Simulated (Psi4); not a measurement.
Frequency calculation, with input and output: CuH₂ (charge −1) (part 1 of 2)

System: CuH₂, charge −1.
Method: HF/6-31G, UHF, dispersion D3(BJ) (Psi4 1.11).

The run did not end well. The geometry comes from this level: GFN2-xTB, straightened.

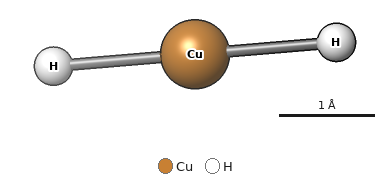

The structure as given in the input (ball-and-stick view, seen at an oblique angle). Sticks mark near contacts. Bond lengths as drawn: Cu–H 1.55 Å.

### The input (run.py)
```python
import psi4

psi4.set_memory('1600 MB')
psi4.set_num_threads(1)
psi4.set_output_file('output.dat', False)

molecule = psi4.geometry("""
-1 1
Cu     0.000000     0.000000     0.000007
H      0.000000     0.000000     1.552911
H      0.000000     0.000000    -1.552918
units angstrom
no_reorient
no_com
""")

options = {'reference': 'uhf', 'scf_type': 'mem_df', 'd_convergence': 1e-09, 'orbital_optimizer_package': 'ooo', 'screening': 'schwarz', 'maxiter': 80, 'rotational_symmetry_number': 2}
psi4.set_options(options)

E = psi4.frequencies('hf-d3bj2b/6-31G')
print('E =', round(E, 9))
for k in ('ZPVE', 'ENTHALPY', 'GIBBS FREE ENERGY'):
    print(f'{k}: {psi4.variable(k):.8f} Eh')
```

Launched with:
```bash
python run.py
```

### The program's output
```
Psi4 1.11 release

gradient() will perform analytic gradient computation.

   => Loading Basis Set <=

    Name: 6-31G
    Role: ORBITAL
    Keyword: BASIS

   => HF-D3(BJ): Empirical Dispersion <=

        s6 =       1.000000
        s8 =       0.917100
        a1 =       0.338500
        a2 =       2.883000

         ---------------------------------------------------------
                                   SCF
                              UHF Reference
                        1 Threads,   1525 MiB Core
         ---------------------------------------------------------

  ==> Geometry <==

    Molecular point group: c2v
    Full point group: C_inf_v

    Geometry (in Angstrom), charge = -1, multiplicity = 1:

       Center              X                  Y                   Z               Mass
    ------------   -----------------  -----------------  -----------------  -----------------
         CU           0.000000000000     0.000000000000     0.000007000000    62.929597720000
         H            0.000000000000     0.000000000000     1.552911000000     1.007825032230
         H            0.000000000000     0.000000000000    -1.552918000000     1.007825032230

  Running in c2v symmetry.

  Rotational constants: A = ************  B =      3.46806  C =      3.46806 [cm^-1]
  Rotational constants: A = ************  B = 103969.74339  C = 103969.74339 [MHz]
  Nuclear repulsion =   19.934688500621363

  Charge       = -1
  Multiplicity = 1
  Electrons    = 32
  Nalpha       = 16
  Nbeta        = 16

  ==> Algorithm <==

  SCF Algorithm Type is MEM_DF.
  DIIS enabled.
  MOM disabled.
  Fractional occupation disabled.
  Guess Type is SAD.
  Energy threshold   = 1.00e-08
  Density threshold  = 1.00e-09
  Integral threshold = 1.00e-12

  ==> Primary Basis <==

  Basis Set: 6-31G
    Blend: 6-31G
    Number of shells: 15
    Number of basis functions: 33
    Number of Cartesian functions: 33
    Spherical Harmonics?: false
    Max angular momentum: 2

   => Loading Basis Set <=

    Name: (6-31G AUX)
    Role: JKFIT
    Keyword: DF_BASIS_SCF

  ==> Integral Setup <==

  DFHelper Memory: AOs need 0.006 GiB; user supplied 1.118 GiB.
  SCF_SUBTYPE=INCORE selected. In-core MEM_DF algorithm will be used.
  Using in-core AOs.

  ==> MemDFJK: Density-Fitted J/K Matrices <==

    J tasked:                   Yes
    K tasked:                   Yes
    wK tasked:                   No
    Memory [MiB]:              1144
    Algorithm:                 Core
    Schwarz Cutoff:           1E-12
    Mask sparsity (%):       0.0000
    Fitting Condition:        1E-10

   => Auxiliary Basis Set <=

  Basis Set: (6-31G AUX)
    Blend: CC-PVDZ-JKFIT + DEF2-UNIVERSAL-JKFIT
    Number of shells: 76
    Number of basis functions: 427
    Number of Cartesian functions: 427
    Spherical Harmonics?: false
    Max angular momentum: 6

  Minimum eigenvalue in the overlap matrix is 1.1957584492E-03.
  Reciprocal condition number of the overlap matrix is 2.7774981289E-04.
    Using symmetric orthogonalization.

  ==> Pre-Iterations <==

  SCF Guess: Superposition of Atomic Densities via on-the-fly atomic UHF (no occupation information).

   -------------------------
    Irrep   Nso     Nmo
   -------------------------
     A1        19      19
     A2         2       2
     B1         6       6
     B2         6       6
   -------------------------
    Total      33      33
   -------------------------

  ==> Iterations <==

                           Total Energy        Delta E     RMS |[F,P]|

   @DF-UHF iter SAD: -1636.25193297018404   -1.63625e+03   0.00000e+00
   @DF-UHF iter   1: -1637.29916788397213   -1.63730e+03   1.47018e-01 ADIIS
   @DF-UHF iter   2: -1637.29916788397213    0.00000e+00   2.72635e-01 EDIIS
   @DF-UHF iter   3: -1638.12276950923820   -8.23602e-01   1.17190e-01 EDIIS
   @DF-UHF iter   4: -1638.12286165847536   -9.21492e-05   1.17187e-01 ADIIS
   @DF-UHF iter   5: -1638.12286165847536    0.00000e+00   2.64756e-01 ADIIS
   @DF-UHF iter   6: -1638.12286165847536    0.00000e+00   2.64756e-01 ADIIS
   @DF-UHF iter   7: -1638.12286165847536    0.00000e+00   2.64756e-01 ADIIS
   @DF-UHF iter   8: -1638.12286165847536    0.00000e+00   2.64756e-01 ADIIS
   @DF-UHF iter   9: -1638.12286165847536    0.00000e+00   2.64756e-01 ADIIS
   @DF-UHF iter  10: -1638.12286165847536    0.00000e+00   2.64756e-01 ADIIS
   @DF-UHF iter  11: -1638.12286165847536    0.00000e+00   2.64756e-01 ADIIS
   @DF-UHF iter  12: -1638.12286165847536    0.00000e+00   2.64756e-01 ADIIS
   @DF-UHF iter  13: -1638.12286165847536    0.00000e+00   2.64756e-01 ADIIS
   @DF-UHF iter  14: -1638.12286165847536    0.00000e+00   2.64756e-01 ODA
   @DF-UHF iter  15: -1638.47258750640367   -3.49726e-01   7.00329e-02 ODA
   @DF-UHF iter  16: -1639.47266251751603   -1.00008e+00   5.47265e-02 ODA
   @DF-UHF iter  17: -1639.59154510795952   -1.18883e-01   5.41518e-03 ODA
   @DF-UHF iter  18: -1639.71771995151698   -1.26175e-01   2.11892e-03 ODA
   @DF-UHF iter  19: -1639.71892986394846   -1.20991e-03   2.38971e-03 ADIIS+DIIS
   @DF-UHF iter  20: -1639.71955000421417   -6.20140e-04   4.00534e-04 ADIIS+DIIS
   @DF-UHF iter  21: -1639.71961539768336   -6.53935e-05   2.48408e-04 ADIIS+DIIS
   @DF-UHF iter  22: -1639.71963772608547   -2.23284e-05   5.02740e-05 DIIS
   @DF-UHF iter  23: -1639.71963911868124   -1.39260e-06   6.29405e-06 DIIS
   @DF-UHF iter  24: -1639.71963915089395   -3.22127e-08   2.31478e-06 DIIS
   @DF-UHF iter  25: -1639.71963915702077   -6.12681e-09   3.80483e-07 DIIS
   @DF-UHF iter  26: -1639.71963915715742   -1.36652e-10   8.49952e-08 DIIS
   @DF-UHF iter  27: -1639.71963915715992   -2.50111e-12   5.08069e-08 DIIS
   @DF-UHF iter  28: -1639.71963915715992    0.00000e+00   2.01466e-08 DIIS
   @DF-UHF iter  29: -1639.71963915715992    0.00000e+00   4.81674e-09 DIIS
   @DF-UHF iter  30: -1639.71963915716105   -1.13687e-12   1.13367e-09 DIIS
   @DF-UHF iter  31: -1639.71963915716105    0.00000e+00   1.45389e-10 Converged
  Energy and wave function converged.

  ==> Post-Iterations <==

   @Spin Contamination Metric:  -7.105427358E-15
   @S^2 Expected:                0.000000000E+00
   @S^2 Observed:               -7.105427358E-15
   @S   Expected:                0.000000000E+00
   @S   Observed:                0.000000000E+00

    Orbital Energies [Eh]
    ---------------------

    Alpha Occupied:

       1A1  -328.497611     2A1   -40.559546     3A1   -35.362984
       1B2   -35.357332     1B1   -35.357332     4A1    -4.746347
       5A1    -3.064593     2B1    -3.055828     2B2    -3.055828
       6A1    -0.232719     3B1    -0.223237     3B2    -0.223237
       7A1    -0.208127     1A2    -0.208127     8A1    -0.126856
       9A1    -0.084284

    Alpha Virtual:

       4B2     0.250103     4B1     0.250103    10A1     0.354720
      11A1     0.364671    12A1     0.531597     5B1     0.609965
       5B2     0.609965    13A1     0.831561    14A1     1.415566
      15A1     1.535110    16A1     1.783718     6B2     2.704753
       6B1     2.704753    17A1     2.719328     2A2     2.719328
      18A1     2.938217    19A1    40.856210

    Beta Occupied:

       1A1  -328.497611     2A1   -40.559546     3A1   -35.362984
       1B2   -35.357332     1B1   -35.357332     4A1    -4.746347
       5A1    -3.064593     2B1    -3.055828     2B2    -3.055828
       6A1    -0.232719     3B1    -0.223237     3B2    -0.223237
       7A1    -0.208127     1A2    -0.208127     8A1    -0.126856
       9A1    -0.084284

    Beta Virtual:

       4B2     0.250103     4B1     0.250103    10A1     0.354720
      11A1     0.364671    12A1     0.531597     5B1     0.609965
       5B2     0.609965    13A1     0.831561    14A1     1.415566
      15A1     1.535110    16A1     1.783718     6B2     2.704753
       6B1     2.704753    17A1     2.719328     2A2     2.719328
      18A1     2.938217    19A1    40.856210

    Final Occupation by Irrep:
             A1    A2    B1    B2
    DOCC [     9,    1,    3,    3 ]
    SOCC [     0,    0,    0,    0 ]
    NA   [     9,    1,    3,    3 ]
    NB   [     9,    1,    3,    3 ]

  @DF-UHF Final Energy: -1639.72801744835056

   => Energetics <=

    Nuclear Repulsion Energy =             19.9346885006213626
    One-Electron Energy =               -2338.5806757516879770
    Two-Electron Energy =                 678.9263480939064266
    Total Energy =                      -1639.7280174483505562

  UHF NO Occupations:
  HONO-2 :    8 A1 2.0000000
  HONO-1 :    9 A1 2.0000000
  HONO-0 :    3 B1 2.0000000
  LUNO+0 :   10 A1 0.0000000
  LUNO+1 :   11 A1 0.0000000
  LUNO+2 :   12 A1 0.0000000
  LUNO+3 :    4 B1 0.0000000

Computation Completed

Properties will be evaluated at   0.000000,   0.000000,   0.000000 [a0]

Properties computed using the SCF density matrix

 Multipole Moments:

 ------------------------------------------------------------------------------------
     Multipole            Electronic (a.u.)      Nuclear  (a.u.)        Total (a.u.)
 ------------------------------------------------------------------------------------

 L = 1.  Multiply by 2.5417464519 to convert [e a0] to [Debye]
 Dipole X            :          0.0000000            0.0000000            0.0000000
 Dipole Y            :          0.0000000            0.0000000            0.0000000
 Dipole Z            :         -0.0003632            0.0003704            0.0000072
 Magnitude           :                                                    0.0000072

 ------------------------------------------------------------------------------------

	total time  =          2 seconds =       0.03 minutes

         ------------------------------------------------------------
                                   SCF GRAD
         ------------------------------------------------------------

  ==> Geometry <==

    Molecular point group: c2v
    Full point group: C_inf_v

    Geometry (in Angstrom), charge = -1, multiplicity = 1:

       Center              X                  Y                   Z               Mass
    ------------   -----------------  -----------------  -----------------  -----------------
         CU           0.000000000000     0.000000000000     0.000007000000    62.929597720000
         H            0.000000000000     0.000000000000     1.552911000000     1.007825032230
         H            0.000000000000     0.000000000000    -1.552918000000     1.007825032230

  Nuclear repulsion =   19.934688500621363

  ==> Basis Set <==

  Basis Set: 6-31G
    Blend: 6-31G
    Number of shells: 15
    Number of basis functions: 33
    Number of Cartesian functions: 33
    Spherical Harmonics?: false
    Max angular momentum: 2

  ==> DFJKGrad: Density-Fitted SCF Gradients <==

    Gradient:                    1
    J tasked:                  Yes
    K tasked:                  Yes
    wK tasked:                  No
    Integrals threads:           1
    Memory [MiB]:             1144
    Schwarz Cutoff:          1E-12
    Fitting Condition:       1E-10

   => Auxiliary Basis Set <=

  Basis Set: (6-31G AUX)
    Blend: CC-PVDZ-JKFIT + DEF2-UNIVERSAL-JKFIT
    Number of shells: 76
    Number of basis functions: 427
    Number of Cartesian functions: 427
    Spherical Harmonics?: false
    Max angular momentum: 6

  -Total Gradient:
     Atom            X                  Y                   Z
    ------   -----------------  -----------------  -----------------
       1        0.000000000000     0.000000000000     0.000003224709
       2        0.000000000000    -0.000000000000    -0.007270535424
       3        0.000000000000    -0.000000000000     0.007267310715
```

The Psi4 run behind this (3 atoms in its input) lasted 3.6 s of wall time on one thread of Intel Xeon 6975P-C (Granite Rapids). The host was shared with other jobs.
